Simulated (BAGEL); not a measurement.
**BNH3F3 (SMILES [NH3+][B-](F)(F)F) at CASCI(10 orbitals)/def2-SVP (density fitting with svp-jkfit)**

Aim: the energy change on altering one bond length of BNH3F3 at CASCI(10 orbitals)/def2-SVP (density fitting with svp-jkfit), from 2 runs. 

The calculation is run with BAGEL 1.2.2.

9 further runs of the same task are left out: 4 that didn't finish, 5 set aside as unsound or not needed.

## Step 1: The system as given

BNH3F3 has 8 atoms, charge 0, and is taken as a singlet. As SMILES, `[NH3+][B-](F)(F)F`. The coordinates come from a PBE0-D4/def2-TZVP relaxation.

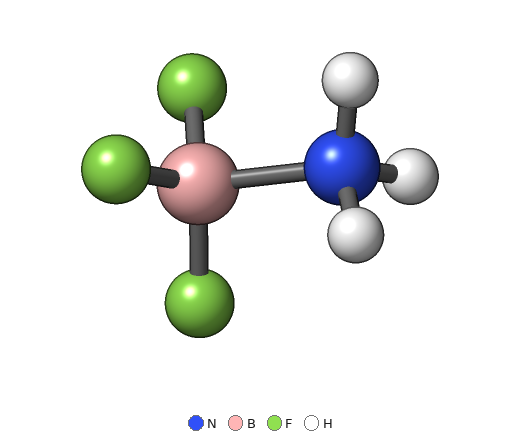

The structure, seen from a chosen angle (nitrogen blue, boron pink, fluorine green, hydrogen white).

## Step 2: The energy at CASCI(10 orbitals)/def2-SVP (density fitting with svp-jkfit)

The input, calc.json:

```json
{ "bagel": [

{
  "title": "molecule",
  "basis": "svp",
  "df_basis": "svp-jkfit",
  "angstrom": true,
  "geometry": [
    { "atom": "N", "xyz": [      -0.501800,      -0.052400,       0.645700 ] },
    { "atom": "B", "xyz": [       0.531500,       0.038700,      -0.668100 ] },
    { "atom": "F", "xyz": [       1.521100,      -0.860400,      -0.378100 ] },
    { "atom": "F", "xyz": [      -0.251400,      -0.312100,      -1.733900 ] },
    { "atom": "F", "xyz": [       0.943600,       1.343300,      -0.679400 ] },
    { "atom": "H", "xyz": [      -1.280300,       0.587300,       0.522000 ] },
    { "atom": "H", "xyz": [      -0.006300,       0.194600,       1.496700 ] },
    { "atom": "H", "xyz": [      -0.864300,      -0.996100,       0.739300 ] }
  ]
},

{ "title": "hf" },

{ "title": "fci", "nstate": 1, "ncore": 18, "norb": 10, "dipoles": true }

]}
```

On the command line:

```sh
$ BAGEL_NUM_THREADS=1 BAGEL calc.json > calc.out
```

What it wrote:

```text
* using 1 threads per process

  ===============================================================
  ===============================================================

  *** Geometry ***

  { "atom" : "N", "xyz" : [     -0.948265,     -0.099022,      1.220196 ] },
  { "atom" : "B", "xyz" : [      1.004389,      0.073132,     -1.262526 ] },
  { "atom" : "F", "xyz" : [      2.874462,     -1.625920,     -0.714505 ] },
  { "atom" : "F", "xyz" : [     -0.475077,     -0.589784,     -3.276596 ] },
  { "atom" : "F", "xyz" : [      1.783146,      2.538469,     -1.283880 ] },
  { "atom" : "H", "xyz" : [     -2.419416,      1.109836,      0.986437 ] },
  { "atom" : "H", "xyz" : [     -0.011905,      0.367741,      2.828353 ] },
  { "atom" : "H", "xyz" : [     -1.633290,     -1.882356,      1.397075 ] },

  Number of auxiliary basis functions:      437

  Since a DF basis is specified, we compute 2- and 3-index integrals:
    o Being stored without compression. Storage requirement is 0.025 GB

  Number of basis functions:       85
  Number of electrons      :       42

    * METHOD: MOLECULE                             0.31

  *** RHF ***

  === Nuclear Repulsion ===
   191.4391230846

      * DIIS with orbital gradients will be used.

  === RHF iteration (svp) ===
      0       -378.82965553          0.02211812           0.09
      1       -379.04552572          0.01246762           0.08
      2       -379.11947853          0.00128662           0.08
      3       -379.12051499          0.00043594           0.08
      4       -379.12059590          0.00008029           0.08
      5       -379.12060050          0.00002061           0.08
      6       -379.12060084          0.00000549           0.08
      7       -379.12060087          0.00000131           0.08
      8       -379.12060087          0.00000061           0.08
      9       -379.12060087          0.00000017           0.08
     10       -379.12060087          0.00000005           0.08
     11       -379.12060087          0.00000002           0.08
     12       -379.12060087          0.00000000           0.08
    * SCF iteration converged.

    * Permanent dipole moment:
           (    1.593543,     0.140716,    -2.026558) a.u.

    * METHOD: HF                                   1.27

  ---------------------------
        FCI calculation
  ---------------------------

  Performs exactly the same way as Knowles & Handy 1984 CPL

  o alpha-beta strings
      length:           240
  o size of the space
      determinant space:  14400
      spin-adapted space: 4950

  o single displacement lists (alpha)
      length:          2880
  o single displacement lists (beta)
      length:          2880
 Constructing space of all determinants that can formed by removing 1 electron from 3 alpha and 3 beta electrons.

 Space is made up of 4 determinants.
  o forming links

     guess   0:   closed 111.......           open ..........

  === FCI iteration ===

      0  0      -379.12060087     3.81e-04      0.01
      1  0      -379.12193324     3.83e-05      0.01
      2  0      -379.12194623     3.59e-06      0.01
      3  0      -379.12194632     3.81e-07      0.01
      4  0      -379.12194632     4.31e-08      0.01
      5  0      -379.12194632     4.83e-09      0.01
      6  0      -379.12194632     5.55e-10      0.01
      7  0 *    -379.12194632     6.26e-11      0.01

     * ci vector, state   0, <S^2> = -0.0000
       222.......    -0.9995582326

    * Permanent dipole moment: state 0
           (    1.592249,     0.140602,    -2.024913) a.u.

    * METHOD: FCI                                  0.21

  ===============================================================
```

Wall time 2 s (1 thread of Arm Neoverse N1, shared host); peak memory 0.27 GiB.

## Step 3: The distorted shape, same level

The input, casci.json:

```json
{ "bagel": [

{
  "title": "molecule",
  "basis": "svp",
  "df_basis": "svp-jkfit",
  "angstrom": true,
  "geometry": [
    { "atom": "N", "xyz": [   -0.402825,   -0.142323,    0.674704 ] },
    { "atom": "B", "xyz": [    0.630475,   -0.051223,   -0.639096 ] },
    { "atom": "F", "xyz": [    1.521100,   -0.860400,   -0.378100 ] },
    { "atom": "F", "xyz": [   -0.152425,   -0.402023,   -1.704896 ] },
    { "atom": "F", "xyz": [    1.042575,    1.253377,   -0.650396 ] },
    { "atom": "H", "xyz": [   -1.181325,    0.497377,    0.551004 ] },
    { "atom": "H", "xyz": [    0.092675,    0.104677,    1.525704 ] },
    { "atom": "H", "xyz": [   -0.765325,   -1.086023,    0.768304 ] }
  ]
},
{
  "title": "hf"
},
{
  "title": "fci",
  "nstate": 1,
  "ncore": 18,
  "norb": 10,
  "dipoles": true
}

]}
```

On the command line:

```sh
$ BAGEL_NUM_THREADS=1 BAGEL casci.json > casci.out
```

What it wrote:

```text
* using 1 threads per process

  ===============================================================
  ===============================================================

  *** Geometry ***

  { "atom" : "N", "xyz" : [     -0.761229,     -0.268951,      1.275006 ] },
  { "atom" : "B", "xyz" : [      1.191425,     -0.096797,     -1.207716 ] },
  { "atom" : "F", "xyz" : [      2.874462,     -1.625920,     -0.714505 ] },
  { "atom" : "F", "xyz" : [     -0.288042,     -0.759713,     -3.221787 ] },
  { "atom" : "F", "xyz" : [      1.970181,      2.368539,     -1.229070 ] },
  { "atom" : "H", "xyz" : [     -2.232381,      0.939906,      1.041247 ] },
  { "atom" : "H", "xyz" : [      0.175130,      0.197811,      2.883163 ] },
  { "atom" : "H", "xyz" : [     -1.446255,     -2.052286,      1.451884 ] },

  Number of auxiliary basis functions:      437

  Since a DF basis is specified, we compute 2- and 3-index integrals:
    o Being stored without compression. Storage requirement is 0.025 GB

  Number of basis functions:       85
  Number of electrons      :       42

    * METHOD: MOLECULE                             0.31

  *** RHF ***

  === Nuclear Repulsion ===
   196.0611408614

      * DIIS with orbital gradients will be used.

  === RHF iteration (svp) ===
      0       -378.81929002          0.02190423           0.09
      1       -379.03719134          0.01199182           0.08
      2       -379.10555218          0.00124877           0.08
      3       -379.10652577          0.00041692           0.08
      4       -379.10660150          0.00008264           0.08
      5       -379.10660626          0.00002050           0.08
      6       -379.10660658          0.00000616           0.08
      7       -379.10660661          0.00000169           0.08
      8       -379.10660661          0.00000070           0.08
      9       -379.10660661          0.00000018           0.08
     10       -379.10660661          0.00000007           0.08
     11       -379.10660661          0.00000002           0.08
     12       -379.10660661          0.00000000           0.08
    * SCF iteration converged.

    * Permanent dipole moment:
           (    1.374945,     0.317663,    -2.056628) a.u.

    * METHOD: HF                                   1.27

  ---------------------------
        FCI calculation
  ---------------------------

  Performs exactly the same way as Knowles & Handy 1984 CPL

  o alpha-beta strings
      length:           240
  o size of the space
      determinant space:  14400
      spin-adapted space: 4950

  o single displacement lists (alpha)
      length:          2880
  o single displacement lists (beta)
      length:          2880
 Constructing space of all determinants that can formed by removing 1 electron from 3 alpha and 3 beta electrons.

 Space is made up of 4 determinants.
  o forming links

     guess   0:   closed 111.......           open ..........

  === FCI iteration ===

      0  0      -379.10660661     3.73e-04      0.01
      1  0      -379.10786854     3.91e-05      0.01
      2  0      -379.10788172     3.91e-06      0.01
      3  0      -379.10788183     4.25e-07      0.01
      4  0      -379.10788183     4.67e-08      0.01
      5  0      -379.10788183     4.79e-09      0.01
      6  0      -379.10788183     5.24e-10      0.01
      7  0 *    -379.10788183     6.10e-11      0.01

     * ci vector, state   0, <S^2> = -0.0000
       222.......    -0.9995857581

    * Permanent dipole moment: state 0
           (    1.374754,     0.316556,    -2.054670) a.u.

    * METHOD: FCI                                  0.22

  ===============================================================
```

Run time: 2 s. Hardware: 1 thread of Arm Neoverse N1, shared host; peak memory 0.27 GiB.

## Step 4: Outcome

At CASCI(10 orbitals)/def2-SVP (density fitting with svp-jkfit), 18 inactive orbitals:

| quantity | value |
| --- | --- |
| first shape: total energy | -379.12195 Eh |
| first shape: dipole moment (of the density that the program reports) | 6.56 D |
| distorted shape: total energy | -379.10788 Eh |
| distorted shape: dipole moment (of the density that the program reports) | 6.33 D |
| energy change with the B2–F3 bond shortened from 1.368 to 1.231 Å | 0.383 eV |

In words: With the B2–F3 bond shortened from 1.368 to 1.231 Å the energy rises by 0.38 eV (36.9 kJ/mol). The first shape isn't relaxed at this level, so the change isn't measured from a minimum.
